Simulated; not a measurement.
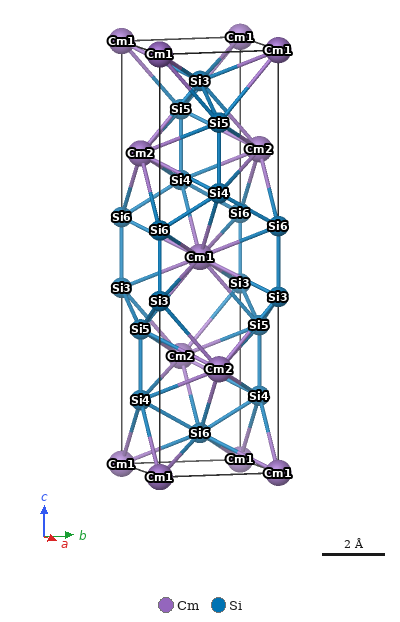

**Figure 1.** The structure as given in the input (ball-and-stick view of the cell 2 times as large as that of the calculation, set on its symmetry axes, seen slightly off an axis; atoms are numbered from 1 in the order of the input). Near neighbours in the crystal (not all of them lie inside the picture): Cm has 12 Si at 3.09 to 3.11 Å; Si has 6 Cm at 3.09 to 3.11 Å and 3 Si at 2.33 to 2.35 Å.

**Run report: CmSi2, geometry relaxation (part 1 of 2)**

CmSi2 (6 atoms in the cell), computed with DFT PBE, scalar-relativistic, plane waves, PAW, spin-polarised.

It belongs to a series of runs on one base structure; here: volume 19.361 Å³/atom. Figures and captions count atoms from 1; the log counts them from 0 in places.

**Output**
```
basis.fft_grid_basis auto: the FFT boxes are laid along the combinations [[1, 0, 1], [0, 1, 1], [0, 0, 1]] of the cell's own vectors, 4.082, 4.082 and 7.544 Å long. The dense box has 30×30×54 points. Along the cell's own vectors, as sized, it would have 54×54×54, 3.24 times as many. Of the 16 symmetry operations that the crystal satisfies within crystal.symmetry.tolerance (time reversal apart; of a slab, those that keep its plane) the dense box along the cell's own vectors carries 16, and the one as laid loses 12 of those. basis.fft_grid_basis: typed keeps the cell's own vectors: state it where this run's energies or levels are differenced outside the engine with another run's, or held beside a run that keeps those vectors.
Cm: projections on atomic orbitals take those of the free atom [Xe 4f14 5d10] 5f7 6s2 6p6 6d1 7s2, of charge +0.00 (hamiltonian.pseudopotentials.projection_atoms); the dataset's partial waves leave at most 1.5e-4 of an orbital's norm unspanned inside its sphere
Engine: dft, aarch64-unknown-linux-gnu
Pseudopotentials: kind: paw
Pseudopotential: Cm, paw, valence charge 18, recommended cutoff 420 eV (normal), Cm.paw
Pseudopotential: Si, paw, valence charge 4, recommended cutoff 420 eV (normal), Si.paw
Functional definition: PBE
  parameter kappa = 0.804
  parameter beta = 0.06672455060314922
  exchange = pbe_x(kappa = kappa, mu = beta*pi^2/3)
  correlation = pbe_c(beta = beta)
Crystal: 6 atoms, lattice volume = 116.167 Å³
Basis set: ecut = 420 eV, 2275 PW (Γ), FFT grids on a1+a3, a2+a3, a3, exchange–correlation on 60×60×108 points (8 copies of the dense FFT grid, shifted against one another)
Bands: 40, of which v1, the nominal top of the filled ones, is band 26 counted from 1 (25 counted from 0)
Symmetry: 16 space group operations
Space group: I41/amd (ITA 141), of the structure as read, at distance tolerance 4.9e-5 Å
Magnetic group: BNS 141.551 (UNI 1211), of the structure as read, at distance tolerance 4.9e-5 Å
k-points: 30 of 216
Non-local potential: Cm, projectors of the file, l = 0: 3, l = 1: 2, l = 2: 2, l = 3: 3
Non-local potential: Si, projectors of the file, l = 0: 2, l = 1: 2, l = 2: 2
PAW form: soft (Blöchl's): semilocal exchange-correlation on the pseudo side does not see the compensation charge
PAW one-centre angular grid: Cm, 590 points (default); XC on 64 Gauss nodes
PAW one-centre angular grid: Si, 110 points (default); XC on 64 Gauss nodes
Initial density: superposition of atomic densities (chi_scale 0.1, normalization cell, long waves kept (reshape's long-wave potential 0.00 eV rms))
Starting moments: Σ|m| = 14.34 μB on 2 of 6 sites
Initial wavefunctions: pseudopotential atomic-orbital guess
Functional: x = pbe(κ = 0.804, μ = 0.2195149727645171), c = pbe(β = 0.06672455060314922)
iter 1 solved again at ethr=2.40e-3 eV; its pass at ethr=3.10e-3 eV (dr2=1.25e0 eV) is discarded
SCF iter   1: F=—  HF=-34935.213961 eV  |F-HF|=—  |Δ(HF+E_count)|=         —  Δρ=2.36e-2 (↑2.36e-2 ↓1.29e-2)  dr2=1.27e0  dr2_m=1.07e-1  M=13.218 μB ∫|m|=13.758 μB  β_m=0.30  ethr=2.40e-3  ⟨swp⟩=1.0  Hψ=13455  notcnv=0
Mixer restart at iter 1: flushing history
preconditioner: auto → Kerker (q_TF=auto, 2.386 Å⁻¹)  [metal: Δε(μ)=0.032 eV  Ē_g=9.932 eV  σ=0.050 eV  W_gap=0.34  n_scr=32 (ndim 8)  ℏωp=23.9 eV  f_vac=0.000  D(μ)=4.07/eV (n_scr^D=32)]
spin=Collinear: Kerker preconditioning applied to the charge; magnetization (m = ρ↑ − ρ↓) channel mixes plain (no charge-response kernel on spin).
SCF iter   2: F=—  HF=-34935.052586 eV  |F-HF|=—  |Δ(HF+E_count)|=   1.61e-1  Δρ=1.50e-2 (↑1.50e-2 ↓9.97e-3)  dr2=6.18e-1  dr2_m=3.69e-2  M=13.199 μB ∫|m|=13.799 μB  β_m=0.58  ethr=2.40e-3  ⟨swp⟩=2.0  Hψ=3086  notcnv=0
SCF iter   3: F=—  HF=-34934.893949 eV  |F-HF|=—  |Δ(HF+E_count)|=   1.59e-1  Δρ=3.00e-3 (↑3.00e-3 ↓2.80e-3)  dr2=3.21e-2  dr2_m=9.00e-4  M=13.093 μB ∫|m|=13.834 μB  β_m=0.68  ethr=1.19e-3  ⟨swp⟩=3.0  Hψ=4369  notcnv=0  defer=63
SCF iter   4: F=—  HF=-34934.911846 eV  |F-HF|=—  |Δ(HF+E_count)|=   1.79e-2  Δρ=1.78e-3 (↑1.35e-3 ↓1.78e-3)  dr2=9.28e-3  dr2_m=1.52e-4  M=13.035 μB ∫|m|=13.816 μB  β_m=0.84  ethr=6.18e-5  ⟨swp⟩=2.5  Hψ=4278  notcnv=0  defer=134
SCF iter   5: F=—  HF=-34934.931651 eV  |F-HF|=—  |Δ(HF+E_count)|=   1.98e-2  Δρ=1.01e-3 (↑6.98e-4 ↓1.01e-3)  dr2=9.22e-4  dr2_m=6.74e-4  M=13.000 μB ∫|m|=13.772 μB  β_m=0.92  ethr=1.78e-5  ⟨swp⟩=2.0  Hψ=4653  notcnv=0  defer=138
SCF iter   6: F=—  HF=-34934.932860 eV  |F-HF|=—  |Δ(HF+E_count)|=   1.21e-3  Δρ=2.80e-4 (↑1.81e-4 ↓2.80e-4)  dr2=4.96e-5  dr2_m=4.64e-5  M=12.994 μB ∫|m|=13.761 μB  β_m=0.94  ethr=1.77e-6  ⟨swp⟩=2.0  Hψ=4181  notcnv=0  defer=137
SCF iter   7: F=—  HF=-34934.932916 eV  |F-HF|=—  |Δ(HF+E_count)|=   5.57e-5  Δρ=3.23e-5 (↑3.23e-5 ↓3.20e-5)  dr2=3.18e-6  dr2_m=1.82e-7  M=12.992 μB ∫|m|=13.759 μB  β_m=0.97  ethr=9.55e-8  ⟨swp⟩=2.0  Hψ=3988  notcnv=0  defer=137
SCF iter   8: F=—  HF=-34934.932917 eV  |F-HF|=—  |Δ(HF+E_count)|=   9.84e-7  Δρ=7.56e-6 (↑5.61e-6 ↓7.56e-6)  dr2=2.25e-7  dr2_m=1.41e-8  M=12.992 μB ∫|m|=13.759 μB  β_m=0.99  ethr=6.11e-9  ⟨swp⟩=2.3  Hψ=3836  notcnv=0  defer=137
SCF iter   9: F=—  HF=-34934.932917 eV  |F-HF|=—  |Δ(HF+E_count)|=   3.47e-8  Δρ=1.03e-6 (↑1.03e-6 ↓9.80e-7)  dr2=5.19e-9  dr2_m=8.65e-11  M=12.992 μB ∫|m|=13.759 μB  β_m=0.99  ethr=4.33e-10  ⟨swp⟩=2.0  Hψ=3838  notcnv=0  defer=137
SCF iter  10: F=-34934.932917 eV  HF=-34934.932917 eV  |F-HF|=1.89e-10  |Δ(HF+E_count)|=  1.46e-10  Δρ=3.92e-7 (↑2.14e-7 ↓3.92e-7)  dr2=3.92e-10  dr2_m=4.77e-11  M=12.992 μB ∫|m|=13.759 μB  ethr=9.99e-12  ⟨swp⟩=5.9  Hψ=8172  notcnv=0
SCF 1 converged in 10 iterations: F = -34934.932917 eV  dr2 = 3.92e-10
  greatest PAW one-centre occupation: 0.994 electrons in one spin orbital (limit 2), on the Cm atom at site 1 (counted from 0), in its partial waves of l = 0
relax step   1: F+E_penalty+E_count = -34934.93291692 eV  Δ(F+E_penalty+E_count) = +0.000e0 eV  max|allowed force component| = 1.280e-2 eV/Å  Δτ_max = 0.0000 Å  P = -0.002 GPa  Ω = 116.167 Å³  fix = [volume]  reactions: volume -0.002 GPa  (10 SCF iters, dr2 threshold 1.00e-7 eV, accepted)
Initial density: handed on by an earlier stage of this run
Starting moments: Σ|m| = 14.34 μB on 2 of 6 sites; this step starts from the density that it was given
Initial wavefunctions: those handed on with the density
iter 1 solved again at ethr=9.96e-9 eV; its pass at ethr=3.10e-3 eV (dr2=5.18e-6 eV) is discarded
SCF iter   1: F=—  HF=-34934.932970 eV  |F-HF|=—  |Δ(HF+E_count)|=         —  Δρ=8.94e-5 (↑6.34e-5 ↓8.94e-5)  dr2=6.70e-6  dr2_m=4.90e-6  M=12.991 μB ∫|m|=13.758 μB  β_m=0.65  ethr=9.96e-9  ⟨swp⟩=2.5  Hψ=11176  notcnv=0
preconditioner: auto → Kerker (q_TF=auto, 2.386 Å⁻¹)  [metal: Δε(μ)=0.013 eV  Ē_g=9.945 eV  σ=0.050 eV  W_gap=0.14  n_scr=32 (ndim 8)  ℏωp=23.9 eV  f_vac=0.000  D(μ)=4.34/eV (n_scr^D=32)]
spin=Collinear: Kerker preconditioning applied to the charge; magnetization (m = ρ↑ − ρ↓) channel mixes plain (no charge-response kernel on spin).
SCF iter   2: F=—  HF=-34934.932972 eV  |F-HF|=—  |Δ(HF+E_count)|=   2.23e-6  Δρ=3.98e-5 (↑2.74e-5 ↓3.98e-5)  dr2=1.83e-6  dr2_m=8.68e-7  M=12.991 μB ∫|m|=13.758 μB  β_m=0.65  ethr=9.96e-9  ⟨swp⟩=2.5  Hψ=3941  notcnv=0
SCF iter   3: F=—  HF=-34934.932972 eV  |F-HF|=—  |Δ(HF+E_count)|=   4.37e-7  Δρ=6.47e-6 (↑3.53e-6 ↓6.47e-6)  dr2=8.41e-8  dr2_m=1.65e-8  M=12.991 μB ∫|m|=13.758 μB  β_m=0.82  ethr=3.51e-9  ⟨swp⟩=2.4  Hψ=3943  notcnv=0
SCF iter   4: F=—  HF=-34934.932972 eV  |F-HF|=—  |Δ(HF+E_count)|=   3.97e-8  Δρ=1.06e-6 (↑7.75e-7 ↓1.06e-6)  dr2=3.01e-9  dr2_m=4.74e-10  M=12.991 μB ∫|m|=13.758 μB  β_m=0.91  ethr=1.62e-10  ⟨swp⟩=2.0  Hψ=3822  notcnv=0
SCF iter   5: F=-34934.932972 eV  HF=-34934.932972 eV  |F-HF|=2.62e-10  |Δ(HF+E_count)|=  1.24e-10  Δρ=4.85e-7 (↑2.73e-7 ↓4.85e-7)  dr2=5.48e-10  dr2_m=1.99e-11  M=12.991 μB ∫|m|=13.758 μB  ethr=5.80e-12  ⟨swp⟩=1.6  Hψ=6527  notcnv=0
SCF 2 converged in 5 iterations: F = -34934.932972 eV  dr2 = 5.48e-10
relax step   2: F+E_penalty+E_count = -34934.93297224 eV  Δ(F+E_penalty+E_count) = -5.532e-5 eV  max|allowed force component| = 7.296e-3 eV/Å  Δτ_max = 0.0001 Å  P = -0.018 GPa  Ω = 116.167 Å³  energy of the carried Pulay correction = +9.394e-16 eV  fix = [volume]  reactions: volume -0.018 GPa  (5 SCF iters, dr2 threshold 2.87e-8 eV, accepted)
Initial wavefunctions: pseudopotential atomic-orbital guess (no wavefunctions were taken with the density)
iter 1 solved again at ethr=1.52e-7 eV; its pass at ethr=3.10e-3 eV (dr2=7.91e-5 eV) is discarded
SCF iter   1: F=—  HF=-34934.932984 eV  |F-HF|=—  |Δ(HF+E_count)|=         —  Δρ=1.14e-6 (↑1.14e-6 ↓1.02e-6)  dr2=5.78e-10  dr2_m=7.09e-10  M=12.991 μB ∫|m|=13.758 μB  β_m=0.65  ethr=1.52e-7  ⟨swp⟩=3.1  Hψ=17379  notcnv=0
eigensolver tolerance schedule: the retry pair's looser diagonalisation over-reported the residual by 136849.93 of it (diagonalisation noise at an unbounded share of the residual, at the tolerance the schedule requests for it); recorded, not acted on — ethr = c·dr2/N_el stays at c = 1.0e-1
spin=Collinear: Kerker preconditioning applied to the charge; magnetization (m = ρ↑ − ρ↓) channel mixes plain (no charge-response kernel on spin).
SCF iter   2: F=—  HF=-34934.932983 eV  |F-HF|=—  |Δ(HF+E_count)|=   1.10e-6  Δρ=5.22e-7 (↑5.22e-7 ↓4.05e-7)  dr2=1.80e-10  dr2_m=1.34e-10  M=12.991 μB ∫|m|=13.758 μB  β_m=0.65  ethr=1.11e-12  ⟨swp⟩=3.7  Hψ=5563  notcnv=0
SCF iter   3: F=-34934.932983 eV  HF=-34934.932983 eV  |F-HF|=5.82e-11  |Δ(HF+E_count)|=  2.91e-10  Δρ=1.47e-7 (↑6.41e-8 ↓1.47e-7)  dr2=4.75e-11  dr2_m=4.51e-12  M=12.991 μB ∫|m|=13.758 μB  ethr=1.00e-12  ⟨swp⟩=3.3  Hψ=8032  notcnv=0
SCF 3 converged in 3 iterations: F = -34934.932983 eV  dr2 = 4.75e-11
relax step   3: F+E_penalty+E_count = -34934.93298321 eV  Δ(F+E_penalty+E_count) = -1.097e-5 eV  max|allowed force component| = 7.290e-3 eV/Å  Δτ_max = 0.0000 Å  P = -0.018 GPa  Ω = 116.167 Å³  fix = [volume]  reactions: volume -0.018 GPa  stress off target by 6.16e-2 GPa on what of the cell is left free  SCF on the basis re-selected at this cell (its energy is not comparable with the rows above)  (3 SCF iters)
```

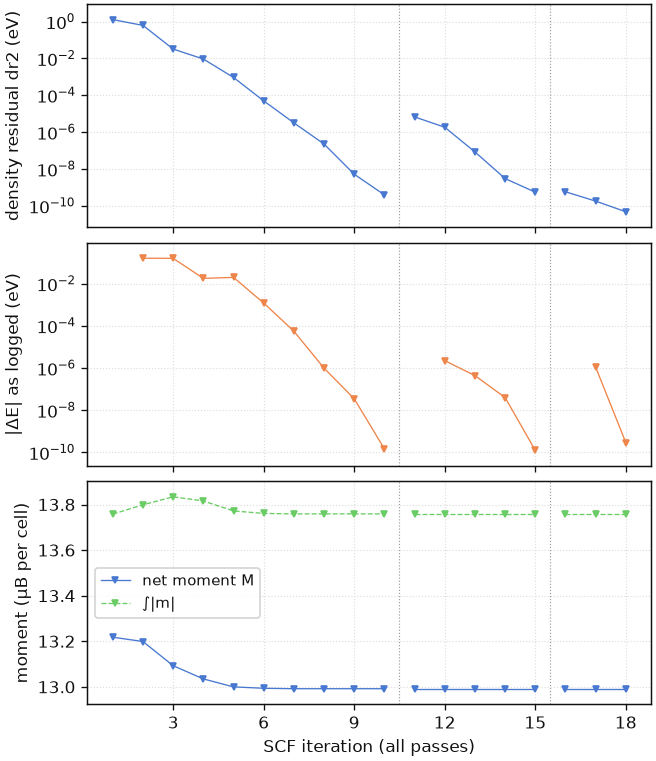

**Figure 2.** Convergence of the self-consistent field: density residual dr2, size of the energy change and magnetic moment against the SCF iteration. The dotted lines part the SCF passes of the relaxation: geometry steps, rejected trials and re-solves on a re-selected basis. The passes take 10, 5 and 3 iterations. The net moment goes from 13.2 to 13.0 μB per cell.

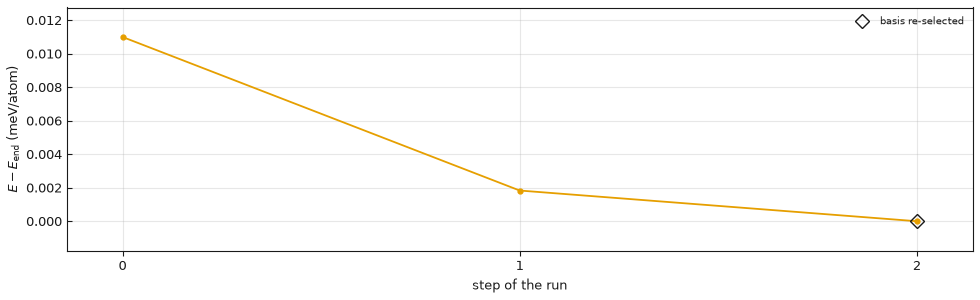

**Figure 3.** Progress of the relaxation, step by step (the first geometry is step 0 here and step 1 in the log). The energy falls by next to nothing (0.0 meV per atom) in 1 geometry step. Largest force component: 0.013 eV/Å at the start, 0.0073 eV/Å at the end. The pressure goes from 0.00 to −0.02 GPa. The atoms keep their places relative to the cell (all moves are under 0.005 Å). The space group stays I4_1/amd (No. 141). A last SCF at the same geometry on a re-selected plane-wave basis shifts the energy by next to nothing (0.0 meV per atom). (Atoms are counted from 1 in the order of the input.)

```
basis re-selected at this cell: Δ(F+E_penalty+E_count) = -1.097e-5 eV, ΔP = -0.000 GPa vs the last step (what re-selecting the basis moved, of the pressure what is left beyond the Pulay correction that the steps carried, after the strain that the cell walked since its last selection, with what the two solves' SCF thresholds leave and, on support functions, any second-order correction that the steps lacked; it is no measure of the basis error at this ecutwfc). This SCF's stress stands 6.16e-2 GPa from its target on what of the cell is left free (relax.cell.stress_tol is 1.00e-1 GPa) and its largest allowed force component is 7.29e-3 eV/Å (relax.f_tol is 1.00e-2 eV/Å): within both
SCF converged after 3 iterations
Magnetization: 12.9908 μB (32.4954 up, 19.5046 down)
Absolute magnetization: 13.7585 μB (∫|ρ↑−ρ↓|, with the PAW one-centre terms)
Spin contamination: 0.4297 ħ² per cell (⟨S²⟩ above its minimum at these occupations)
```

Timing: the PBE fixed-volume relaxation behind this (6 atoms in its input) took 7.8 s of wall time on 8 threads of Arm Neoverse V2, with a peak memory of 0.71 GiB. Launch command: `dft run input.yaml --threads 8 --pin off --max-ram 12288MiB --backend cpu --events-out ev --progress --plain --runs-dir out`. The host was shared, so the time is rough. The program was a development build.
